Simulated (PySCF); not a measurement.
## Run report: C4H8F2, NMR shielding calculation

- system: C4H8F2 (1,1-difluoro-2-methylpropane)
- method: GIAO PBE0/pcSseg-1 NMR shielding, non-relativistic, gas phase (PySCF 2.14.0)

The geometry comes from this level: GFN2-xTB. Figures and captions count atoms from 1; the log counts them from 0 in places.

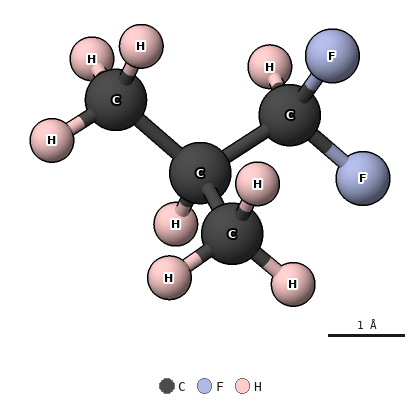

The structure (ball-and-stick view, seen at a tilt).

Input file:
```
{"job": {"kind": "nmr", "xc": "PBE0", "basis": "pcSseg-1"}, "charge": 0, "multiplicity": 1}
C      1.402913    -0.297068     0.215481
C      0.014075    -0.155306    -0.403988
C     -1.011979    -1.028001     0.313638
C     -0.435860     1.303656    -0.355514
F     -0.404968     1.792076     0.908721
F      0.391916     2.095619    -1.083046
H      1.742761    -1.326130     0.137359
H      2.113743     0.345228    -0.298596
H      1.375483    -0.016016     1.265670
H      0.057466    -0.430147    -1.463270
H     -1.989668    -0.946655    -0.155958
H     -0.699964    -2.068341     0.284220
H     -1.099355    -0.722737     1.353663
H     -1.457242     1.453349    -0.740546
```

The first line tells a small driver script what to run in PySCF; the rest is the geometry in Å.

Machine: 1 CPU thread, shared host.

Command:
```bash
OMP_NUM_THREADS=1 python <driver script> task.json out
```

Log:
```
coarse grid: 11480 points
cycle   1  E = -356.3862177797  dE =  5.620e-01  |g| = 6.968e-01  |ddm| = 3.014e+00
cycle   2  E = -356.3254435075  dE =  6.077e-02  |g| = 9.567e-01  |ddm| = 9.253e-01
cycle   3  E = -356.4727886526  dE = -1.473e-01  |g| = 6.106e-02  |ddm| = 5.405e-01
cycle   4  E = -356.4733736760  dE = -5.850e-04  |g| = 3.035e-02  |ddm| = 6.098e-02
cycle   5  E = -356.4735786558  dE = -2.050e-04  |g| = 4.094e-03  |ddm| = 2.623e-02
cycle   6  E = -356.4735821295  dE = -3.474e-06  |g| = 1.093e-03  |ddm| = 4.174e-03
final grid: 111016 points
cycle   7  E = -356.5217854115  dE = -4.156e-05  |g| = 8.477e-03  |ddm| = 2.498e-02
cycle   8  E = -356.5217764724  dE =  8.939e-06  |g| = 1.097e-02  |ddm| = 1.480e-02
cycle   9  E = -356.5218024586  dE = -2.599e-05  |g| = 9.466e-04  |ddm| = 7.992e-03
cycle  10  E = -356.5218025959  dE = -1.373e-07  |g| = 2.281e-04  |ddm| = 7.378e-04
cycle  11  E = -356.5218026039  dE = -7.975e-09  |g| = 5.179e-05  |ddm| = 1.534e-04
cycle  12  E = -356.5218026044  dE = -5.407e-10  |g| = 1.488e-05  |ddm| = 4.577e-05
```

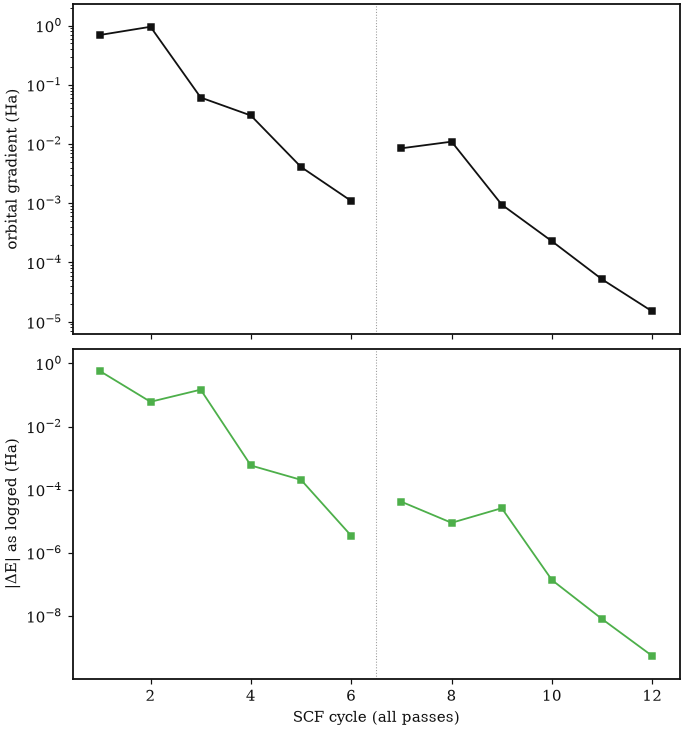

Convergence of the self-consistent field: orbital gradient and size of the energy change against the SCF cycle. The dotted line marks the change from a coarse to the final integration grid. The first 6 cycles use a coarse grid, the final grid takes over at cycle 7, and the field converges after 12 cycles in all.

```
converged SCF energy = -356.5218026044

GIAO shielding tensors (ppm)
atom      isotropic    diamagn.    paramagn.     s11        s22        s33       span
  0 C      173.040     247.240     -74.200    163.586    165.938    189.594     26.008
  1 C      149.433     248.493     -99.060    140.102    146.818    161.378     21.276
  2 C      168.425     248.072     -79.647    154.883    161.623    188.770     33.887
  3 C       62.126     240.080    -177.954     42.181     68.416     75.780     33.599
  4 F      331.941     474.339    -142.397    233.344    345.070    417.410    184.065
  5 F      310.937     472.929    -161.993    201.099    333.050    398.661    197.561
  6 H       30.932      30.080       0.852     26.471     28.730     37.594     11.123
  7 H       30.209      29.666       0.543     25.023     28.642     36.961     11.938
  8 H       30.616      30.304       0.312     26.642     29.265     35.942      9.300
  9 H       29.917      31.856      -1.939     26.457     28.163     35.130      8.673
 10 H       30.662      30.080       0.582     26.298     27.853     37.835     11.537
 11 H       30.700      30.125       0.575     26.289     28.590     37.221     10.931
 12 H       30.707      30.446       0.261     26.734     29.545     35.842      9.108
 13 H       25.666      28.886      -3.219     23.086     24.742     29.171      6.085
```

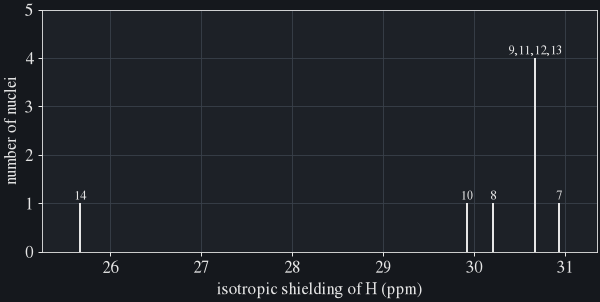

Isotropic shieldings of the hydrogen nuclei in this fixed geometry, labelled by atom number; shielding grows to the right, so chemical shift grows to the left. The least shielded is H14 (25.7 ppm), the most shielded H7 (30.9 ppm).

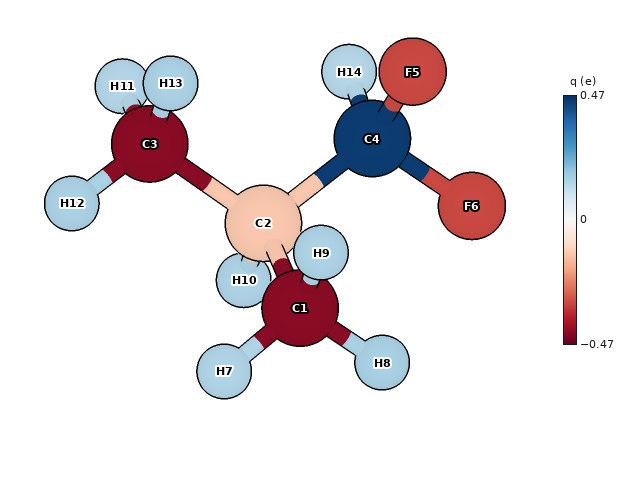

IAO charges, as the colour of each atom (ball-and-stick view, seen at a tilt; atoms are numbered from 1 in the order of the input). By element: C −0.42 to +0.45, F −0.31 and H +0.13 to +0.15 e.

Results in brief:

| quantity | value |
| --- | --- |
| outcome | converged |
| total energy | −356.521803 hartree |
| HOMO | −9.16 eV |
| LUMO | 1.38 eV |
| dipole moment | 2.17 D |
| isotropic shielding, C | 62.1 to 173.0 ppm |
| isotropic shielding, F | 310.9 to 331.9 ppm |
| isotropic shielding, H | 25.7 to 30.9 ppm |
| wall time | 12 s |
| peak memory | 0.7 GiB |

Hardware: one thread of Arm Neoverse V1. The machine was shared with other jobs.
